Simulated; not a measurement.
## Geometry relaxation of CH6GaNO (part 3 of 3)

The same run, continued: CH6GaNO; RKS PBE0-D4/def2-TZVP. The geometry is a transition state displaced along its imaginary mode. The reaction was set up to form N2–H4 and to break Ga1–N2 and O3–H4 (atoms counted from 1 in the order of the input); sticks are drawn by distance alone.

Geometry of the input (Å):
```
Ga -0.2395  -0.4157  -0.2728
N  -0.2382  1.4780  -0.7955
O  -1.1713  -0.4534  -1.7746
H  -0.9775  0.4861  -1.7211
C  0.5889  -1.2092  1.2907
H  -0.8177  2.1684  -0.3407
H  0.5702  1.9321  -1.1954
H  0.4467  -2.2841  1.3826
H  0.1793  -0.7134  2.1746
H  1.6591  -0.9886  1.2522
```

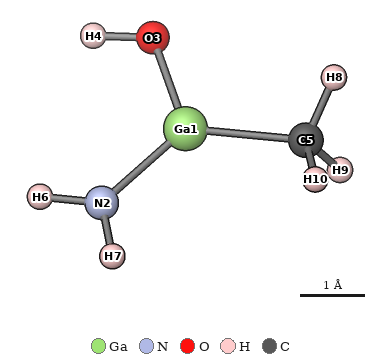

The geometry at step 43 of the log (ball-and-stick view, seen at a tilt; atoms are numbered from 1 in the order of the input).

Trajectory as extended XYZ, continued
```
10
Properties=species:S:1:pos:R:3:forces:R:3 step=32 energy=-57041.49649 accepted=F
Ga   -0.2193   -0.0446   -0.2489    0.0050   0.0082  -0.0079
N     0.0885    1.7228   -0.5465    0.0009  -0.0122   0.0071
O    -1.4013   -0.8417   -1.3386   -0.0044  -0.0013   0.0031
H    -1.7955   -0.2619   -1.9922    0.0012   0.0000  -0.0014
C     0.6245   -1.1209    1.1378    0.0089  -0.0118   0.0237
H    -0.3681    2.2718   -1.2538    0.0002   0.0052  -0.0029
H     0.7246    2.2753    0.0019   -0.0030   0.0024  -0.0021
H     0.6316   -2.1715    0.8431    0.0003   0.0246   0.0080
H     0.0655   -1.0338    2.0729    0.0168  -0.0055  -0.0242
H     1.6497   -0.7954    1.3243   -0.0259  -0.0096  -0.0035
10
Properties=species:S:1:pos:R:3:forces:R:3 step=33 energy=-57041.49652
Ga   -0.2178   -0.0447   -0.2499   -0.0028   0.0056   0.0009
N     0.0862    1.7237   -0.5445    0.0009  -0.0059   0.0017
O    -1.3998   -0.8422   -1.3395    0.0016  -0.0017  -0.0012
H    -1.7899   -0.2639   -1.9968   -0.0008   0.0005   0.0002
C     0.6248   -1.1213    1.1376    0.0010   0.0006  -0.0004
H    -0.3689    2.2721   -1.2532   -0.0002   0.0023  -0.0003
H     0.7181    2.2777    0.0071    0.0002   0.0008  -0.0020
H     0.6199   -2.1726    0.8489    0.0003  -0.0010  -0.0002
H     0.0740   -1.0236    2.0755   -0.0013  -0.0008   0.0011
H     1.6536   -0.8049    1.3150    0.0012  -0.0002   0.0003
10
Properties=species:S:1:pos:R:3:forces:R:3 step=35 energy=-57041.49646 accepted=F
Ga   -0.2215   -0.0422   -0.2464    0.0029  -0.0093  -0.0020
N     0.1028    1.7194   -0.5586   -0.0086   0.0108  -0.0100
O    -1.4210   -0.8369   -1.3196   -0.0044   0.0154   0.0029
H    -1.8223   -0.2561   -1.9682    0.0076  -0.0078   0.0039
C     0.6241   -1.1199    1.1391    0.0081  -0.0210   0.0135
H    -0.3529    2.2692   -1.2666    0.0072  -0.0093   0.0105
H     0.7481    2.2693   -0.0185   -0.0029  -0.0026  -0.0005
H     0.6969   -2.1585    0.8091    0.0019   0.0512   0.0239
H     0.0229   -1.0958    2.0521    0.0299  -0.0043  -0.0375
H     1.6230   -0.7484    1.3776   -0.0416  -0.0232  -0.0046
10
Properties=species:S:1:pos:R:3:forces:R:3 step=36 energy=-57041.49659
Ga   -0.2202   -0.0430   -0.2476    0.0009  -0.0048   0.0005
N     0.0958    1.7213   -0.5529   -0.0037   0.0039  -0.0048
O    -1.4133   -0.8386   -1.3267   -0.0002   0.0053   0.0015
H    -1.8073   -0.2597   -1.9813    0.0018  -0.0022   0.0013
C     0.6244   -1.1205    1.1385   -0.0049   0.0060  -0.0132
H    -0.3604    2.2706   -1.2605    0.0025  -0.0037   0.0039
H     0.7362    2.2729   -0.0088    0.0000  -0.0003   0.0005
H     0.6650   -2.1641    0.8256    0.0014  -0.0070  -0.0014
H     0.0443   -1.0663    2.0618   -0.0061   0.0006   0.0092
H     1.6356   -0.7723    1.3518    0.0083   0.0022   0.0026
10
Properties=species:S:1:pos:R:3:forces:R:3 step=37 energy=-57041.49662
Ga   -0.2205   -0.0426   -0.2471   -0.0021  -0.0057   0.0026
N     0.0992    1.7203   -0.5560   -0.0026   0.0057  -0.0053
O    -1.4199   -0.8365   -1.3206    0.0018   0.0061  -0.0003
H    -1.8125   -0.2582   -1.9765    0.0015  -0.0026   0.0026
C     0.6244   -1.1203    1.1386   -0.0013   0.0009  -0.0056
H    -0.3573    2.2698   -1.2633    0.0020  -0.0043   0.0039
H     0.7424    2.2712   -0.0144    0.0004  -0.0012   0.0002
H     0.6820   -2.1610    0.8173    0.0015   0.0045   0.0034
H     0.0334   -1.0819    2.0562    0.0020  -0.0005  -0.0024
H     1.6289   -0.7606    1.3656   -0.0032  -0.0028   0.0009
10
Properties=species:S:1:pos:R:3:forces:R:3 step=38 energy=-57041.49657 accepted=F
Ga   -0.2216   -0.0415   -0.2455   -0.0065  -0.0088   0.0028
N     0.1063    1.7184   -0.5626    0.0002   0.0104  -0.0048
O    -1.4331   -0.8323   -1.3080    0.0056   0.0079  -0.0003
H    -1.8240   -0.2547   -1.9657    0.0008  -0.0027   0.0037
C     0.6244   -1.1199    1.1391    0.0085  -0.0158   0.0194
H    -0.3509    2.2682   -1.2692    0.0006  -0.0056   0.0029
H     0.7562    2.2674   -0.0272   -0.0001  -0.0039   0.0001
H     0.7185   -2.1534    0.7998   -0.0003   0.0394   0.0182
H     0.0106   -1.1160    2.0439    0.0279  -0.0022  -0.0361
H     1.6138   -0.7359    1.3954   -0.0368  -0.0186  -0.0060
10
Properties=species:S:1:pos:R:3:forces:R:3 step=39 energy=-57041.49664
Ga   -0.2213   -0.0421   -0.2460   -0.0018  -0.0059   0.0007
N     0.1025    1.7193   -0.5592    0.0002   0.0058  -0.0022
O    -1.4261   -0.8343   -1.3147    0.0023   0.0044   0.0007
H    -1.8179   -0.2562   -1.9713    0.0004  -0.0014   0.0017
C     0.6244   -1.1201    1.1388    0.0010  -0.0023   0.0027
H    -0.3548    2.2689   -1.2659    0.0003  -0.0030   0.0012
H     0.7496    2.2691   -0.0212   -0.0002  -0.0019   0.0004
H     0.7000   -2.1572    0.8091    0.0005   0.0099   0.0048
H     0.0224   -1.0986    2.0502    0.0069  -0.0010  -0.0090
H     1.6214   -0.7487    1.3802   -0.0095  -0.0046  -0.0009
10
Properties=species:S:1:pos:R:3:forces:R:3 step=40 energy=-57041.49664
Ga   -0.2208   -0.0417   -0.2460   -0.0097  -0.0063   0.0060
N     0.1073    1.7180   -0.5637    0.0006   0.0093  -0.0050
O    -1.4345   -0.8315   -1.3066    0.0063   0.0042  -0.0012
H    -1.8264   -0.2536   -1.9633    0.0001  -0.0012   0.0020
C     0.6245   -1.1200    1.1389    0.0035  -0.0051   0.0035
H    -0.3487    2.2672   -1.2715   -0.0009  -0.0046   0.0021
H     0.7556    2.2677   -0.0271    0.0027  -0.0031   0.0005
H     0.7230   -2.1519    0.7986    0.0008   0.0147   0.0078
H     0.0087   -1.1200    2.0414    0.0095  -0.0004  -0.0138
H     1.6113   -0.7340    1.3991   -0.0129  -0.0074  -0.0019
10
Properties=species:S:1:pos:R:3:forces:R:3 step=41 energy=-57041.49667
Ga   -0.2224   -0.0410   -0.2444   -0.0032  -0.0081  -0.0006
N     0.1087    1.7175   -0.5650    0.0009   0.0099  -0.0028
O    -1.4367   -0.8306   -1.3044    0.0029   0.0046   0.0022
H    -1.8288   -0.2527   -1.9609    0.0002  -0.0009   0.0011
C     0.6241   -1.1197    1.1394    0.0027  -0.0060   0.0068
H    -0.3495    2.2674   -1.2709   -0.0001  -0.0045   0.0005
H     0.7624    2.2656   -0.0333   -0.0002  -0.0031   0.0018
H     0.7327   -2.1491    0.7942    0.0000   0.0163   0.0079
H     0.0030   -1.1296    2.0382    0.0115  -0.0008  -0.0145
H     1.6064   -0.7274    1.4071   -0.0148  -0.0075  -0.0025
10
Properties=species:S:1:pos:R:3:forces:R:3 step=43 energy=-57041.49671
Ga   -0.2231   -0.0416   -0.2442    0.0006   0.0059  -0.0012
N     0.1127    1.7157   -0.5687    0.0038  -0.0043   0.0059
O    -1.4435   -0.8275   -1.2992   -0.0029  -0.0032   0.0003
H    -1.8384   -0.2479   -1.9525    0.0003   0.0007  -0.0017
C     0.6241   -1.1193    1.1392    0.0071  -0.0052   0.0119
H    -0.3444    2.2645   -1.2758   -0.0003   0.0036  -0.0021
H     0.7700    2.2620   -0.0396   -0.0032  -0.0008  -0.0031
H     0.7571   -2.1428    0.7864   -0.0015   0.0054   0.0005
H    -0.0091   -1.1505    2.0288    0.0028  -0.0003  -0.0071
H     1.5948   -0.7124    1.4255   -0.0066  -0.0018  -0.0033
10
Properties=species:S:1:pos:R:3:forces:R:3 step=44 energy=-57041.49671
Ga   -0.2240   -0.0416   -0.2435   -0.0015   0.0123   0.0009
N     0.1161    1.7143   -0.5717    0.0038  -0.0103   0.0062
O    -1.4522   -0.8243   -1.2916   -0.0019  -0.0048  -0.0035
H    -1.8430   -0.2460   -1.9485   -0.0007   0.0006   0.0003
C     0.6240   -1.1188    1.1394    0.0116  -0.0115   0.0192
H    -0.3421    2.2634   -1.2779    0.0009   0.0058  -0.0022
H     0.7786    2.2587   -0.0469   -0.0040   0.0003  -0.0045
H     0.7774   -2.1371    0.7786   -0.0024   0.0141   0.0046
H    -0.0196   -1.1689    2.0210    0.0095   0.0001  -0.0154
H     1.5849   -0.6993    1.4412   -0.0153  -0.0068  -0.0055
10
Properties=species:S:1:pos:R:3:forces:R:3 step=45 energy=-57041.49673
Ga   -0.2245   -0.0413   -0.2431    0.0017   0.0088  -0.0018
N     0.1162    1.7144   -0.5717    0.0016  -0.0088   0.0047
O    -1.4511   -0.8249   -1.2925   -0.0027  -0.0031  -0.0014
H    -1.8439   -0.2459   -1.9477    0.0000   0.0002  -0.0002
C     0.6239   -1.1189    1.1395    0.0075  -0.0078   0.0144
H    -0.3408    2.2631   -1.2789    0.0006   0.0048  -0.0012
H     0.7775    2.2591   -0.0460   -0.0026   0.0008  -0.0032
H     0.7768   -2.1370    0.7786   -0.0020   0.0097   0.0025
H    -0.0191   -1.1687    2.0212    0.0063  -0.0004  -0.0100
H     1.5851   -0.6998    1.4406   -0.0104  -0.0042  -0.0039
10
Properties=species:S:1:pos:R:3:forces:R:3 step=46 energy=-57041.49673
Ga   -0.2244   -0.0411   -0.2432    0.0009   0.0054  -0.0011
N     0.1163    1.7142   -0.5722    0.0052  -0.0032   0.0066
O    -1.4512   -0.8252   -1.2920   -0.0032  -0.0039  -0.0020
H    -1.8439   -0.2461   -1.9470   -0.0020   0.0007  -0.0025
C     0.6239   -1.1188    1.1393    0.0089  -0.0075   0.0148
H    -0.3404    2.2638   -1.2790   -0.0013   0.0030  -0.0025
H     0.7774    2.2587   -0.0458   -0.0024   0.0006  -0.0033
H     0.7773   -2.1367    0.7782   -0.0021   0.0093   0.0019
H    -0.0196   -1.1692    2.0207    0.0056  -0.0004  -0.0086
H     1.5847   -0.6994    1.4410   -0.0096  -0.0041  -0.0033
10
Properties=species:S:1:pos:R:3:forces:R:3 step=47 energy=-57041.49674
Ga   -0.2253   -0.0408   -0.2425    0.0020   0.0042  -0.0014
N     0.1185    1.7136   -0.5739    0.0014  -0.0044   0.0033
O    -1.4547   -0.8240   -1.2890   -0.0019  -0.0017  -0.0004
H    -1.8480   -0.2450   -1.9437   -0.0007   0.0001  -0.0012
C     0.6238   -1.1185    1.1397    0.0037  -0.0048   0.0085
H    -0.3376    2.2629   -1.2814   -0.0005   0.0022  -0.0009
H     0.7809    2.2576   -0.0490   -0.0009   0.0011  -0.0019
H     0.7879   -2.1331    0.7738   -0.0011   0.0053   0.0010
H    -0.0246   -1.1796    2.0165    0.0032  -0.0003  -0.0051
H     1.5792   -0.6930    1.4494   -0.0053  -0.0019  -0.0021
10
Properties=species:S:1:pos:R:3:forces:R:3 step=48 energy=-57041.49676
Ga   -0.2269   -0.0399   -0.2410    0.0009   0.0005  -0.0011
N     0.1241    1.7118   -0.5789   -0.0020  -0.0024  -0.0008
O    -1.4644   -0.8209   -1.2800    0.0009   0.0026   0.0021
H    -1.8579   -0.2422   -1.9350    0.0009  -0.0008   0.0006
C     0.6236   -1.1180    1.1406    0.0010  -0.0096   0.0086
H    -0.3322    2.2616   -1.2860    0.0006  -0.0007   0.0008
H     0.7922    2.2539   -0.0591    0.0000   0.0006   0.0001
H     0.8171   -2.1232    0.7622   -0.0018   0.0168   0.0081
H    -0.0392   -1.2077    2.0046    0.0131   0.0010  -0.0149
H     1.5637   -0.6753    1.4728   -0.0137  -0.0080  -0.0035
10
Properties=species:S:1:pos:R:3:forces:R:3 step=50 energy=-57041.49678
Ga   -0.2266   -0.0396   -0.2408    0.0003   0.0000   0.0003
N     0.1247    1.7117   -0.5796   -0.0001   0.0003  -0.0003
O    -1.4655   -0.8202   -1.2783    0.0000   0.0001   0.0001
H    -1.8581   -0.2420   -1.9343    0.0000   0.0001   0.0000
C     0.6235   -1.1181    1.1405    0.0002   0.0007   0.0003
H    -0.3320    2.2612   -1.2866    0.0001  -0.0002   0.0003
H     0.7929    2.2541   -0.0602   -0.0002  -0.0003  -0.0004
H     0.8197   -2.1219    0.7614    0.0004  -0.0004  -0.0003
H    -0.0402   -1.2105    2.0028    0.0000   0.0000  -0.0002
H     1.5618   -0.6745    1.4752   -0.0006  -0.0002   0.0001
10
Properties=species:S:1:pos:R:3:forces:R:3 step=51 energy=-57041.49679
Ga   -0.2271   -0.0392   -0.2400   -0.0006  -0.0004   0.0005
N     0.1276    1.7108   -0.5824    0.0004   0.0015  -0.0003
O    -1.4706   -0.8182   -1.2732    0.0004  -0.0002   0.0001
H    -1.8629   -0.2403   -1.9296    0.0000   0.0004   0.0002
C     0.6234   -1.1180    1.1408    0.0009  -0.0004   0.0017
H    -0.3294    2.2602   -1.2894    0.0000  -0.0004   0.0003
H     0.7982    2.2526   -0.0655   -0.0003  -0.0009  -0.0004
H     0.8349   -2.1166    0.7557   -0.0001   0.0021   0.0012
H    -0.0474   -1.2251    1.9960    0.0019  -0.0001  -0.0024
H     1.5534   -0.6661    1.4875   -0.0027  -0.0015  -0.0008
10
Properties=species:S:1:pos:R:3:forces:R:3 step=52 energy=-57041.49653 accepted=F
Ga   -0.2296   -0.0370   -0.2363   -0.0016  -0.0020  -0.0052
N     0.1382    1.7075   -0.5926    0.0029   0.0058   0.0016
O    -1.4889   -0.8108   -1.2547    0.0021   0.0009   0.0034
H    -1.8816   -0.2335   -1.9113    0.0010   0.0012   0.0002
C     0.6227   -1.1174    1.1420    0.0180  -0.0389   0.0496
H    -0.3187    2.2559   -1.3004   -0.0004  -0.0010   0.0003
H     0.8185    2.2467   -0.0855   -0.0034  -0.0055  -0.0016
H     0.8923   -2.0955    0.7344   -0.0167   0.0699   0.0359
H    -0.0739   -1.2809    1.9701    0.0588   0.0082  -0.0607
H     1.5210   -0.6347    1.5342   -0.0605  -0.0386  -0.0235
10
Properties=species:S:1:pos:R:3:forces:R:3 step=53 energy=-57041.49680
Ga   -0.2275   -0.0387   -0.2393   -0.0004  -0.0007   0.0000
N     0.1295    1.7102   -0.5842    0.0005   0.0018  -0.0001
O    -1.4739   -0.8168   -1.2698    0.0001  -0.0004   0.0003
H    -1.8663   -0.2390   -1.9262    0.0001   0.0005   0.0001
C     0.6232   -1.1179    1.1410    0.0010  -0.0012   0.0023
H    -0.3276    2.2594   -1.2913    0.0000  -0.0003   0.0000
H     0.8022    2.2514   -0.0694   -0.0004  -0.0011  -0.0002
H     0.8456   -2.1126    0.7519   -0.0004   0.0029   0.0014
H    -0.0522   -1.2355    1.9911    0.0022  -0.0001  -0.0028
H     1.5472   -0.6604    1.4962   -0.0027  -0.0014  -0.0010
```

Results in brief

| quantity | value |
| --- | --- |
| outcome | converged |
| total energy | −57041.4968 eV |
| mean-field energy | −57041.3548 eV |
| dispersion energy | −0.1420 eV |
| SCF solution under orbital rotations | stable |
| largest force (length of the vector) at the end | 0.004 eV/Å |
| dipole moment | 2.05 D |
| wall time | 2.4 min (CPU time 9.2 min) |
| peak memory | 0.44 GiB |

Hardware used: 4 threads of Arm Neoverse V1. The host was shared, and the program was a development build.
